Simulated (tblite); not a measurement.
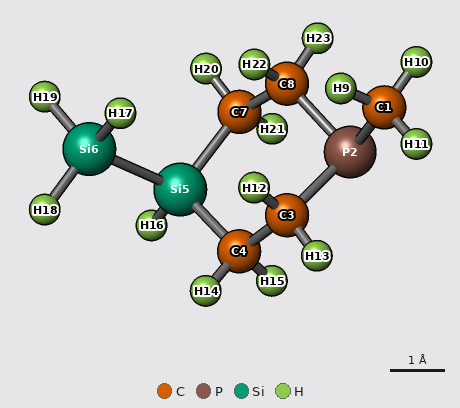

Starting structure of C5H15PSi2. The picture is a ball-and-stick view, seen at a tilt.

Method: GFN2-xTB geometry optimisation, gas phase in tblite.

```xyz
23

C     2.9412   -0.0181    1.0333
P     1.8226   -0.5543   -0.3362
C     0.4917   -1.3810    0.6634
C    -0.7434   -1.7109   -0.2056
Si   -1.6067   -0.2248   -0.9695
Si   -2.7522    0.9373    0.6580
C    -0.2122    0.8680   -1.6631
C     0.9862    1.0535   -0.7090
H     2.3917    0.5309    1.8081
H     3.7166    0.6352    0.6502
H     3.4069   -0.8819    1.5024
H     0.1938   -0.7401    1.5044
H     0.8844   -2.3011    1.0939
H    -1.4664   -2.2631    0.4133
H    -0.4522   -2.3870   -1.0068
H    -2.5278   -0.6503   -2.0545
H    -1.7902    1.3477    1.7283
H    -3.7997    0.0730    1.2654
H    -3.3724    2.1622    0.0937
H    -0.6226    1.8496   -1.9045
H     0.1249    0.4254   -2.5977
H     0.6625    1.5377    0.2180
H     1.7187    1.7191   -1.1754
```

Predict the outcome.

H17 moves most after the best rigid fit: 0.15 Å. Largest moves by element: H 0.15 Å, Si 0.05 Å, C 0.05 Å, P 0.05 Å. Near-neighbour distances that change, for instance: C4–Si5 1.881 → 1.911 Å, Si6–H17 1.496 → 1.470 Å, Si6–H18 1.488 → 1.465 Å, C3–C4 1.546 → 1.525 Å. Among the angles between lasting bonds that change: Si5–Si6–H17 108.9° → 114.0°, C3–C4–Si5 115.2° → 111.3°, C4–Si5–H16 110.8° → 107.2°. Over 40 geometry steps the energy falls by 13.0 kJ/mol.

Final geometry:

```xyz
23

C     2.8955   -0.0192    1.0162
P     1.8087   -0.5806   -0.3735
C     0.4694   -1.3678    0.6508
C    -0.7278   -1.7528   -0.2117
Si   -1.5811   -0.2071   -0.9431
Si   -2.7343    0.9562    0.7000
C    -0.1900    0.8691   -1.6910
C     0.9639    1.0427   -0.7095
H     2.3301    0.5235    1.7728
H     3.6764    0.6254    0.6158
H     3.3661   -0.8895    1.4706
H     0.1688   -0.6843    1.4526
H     0.9075   -2.2579    1.1155
H    -1.4357   -2.3312    0.3873
H    -0.3854   -2.4116   -1.0125
H    -2.4273   -0.6656   -2.0631
H    -1.8905    1.4124    1.8134
H    -3.7898    0.1473    1.3150
H    -3.3778    2.1635    0.1760
H    -0.5785    1.8512   -1.9727
H     0.1931    0.4112   -2.6052
H     0.6122    1.4775    0.2328
H     1.7221    1.7148   -1.1263
```

The end point in the same view:

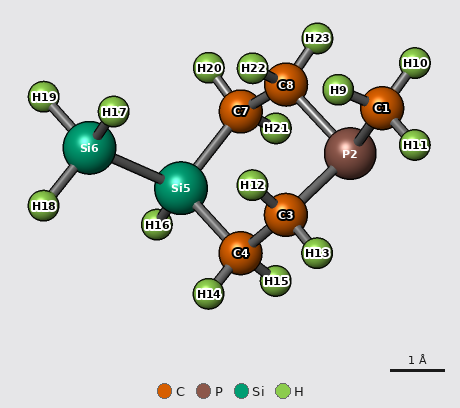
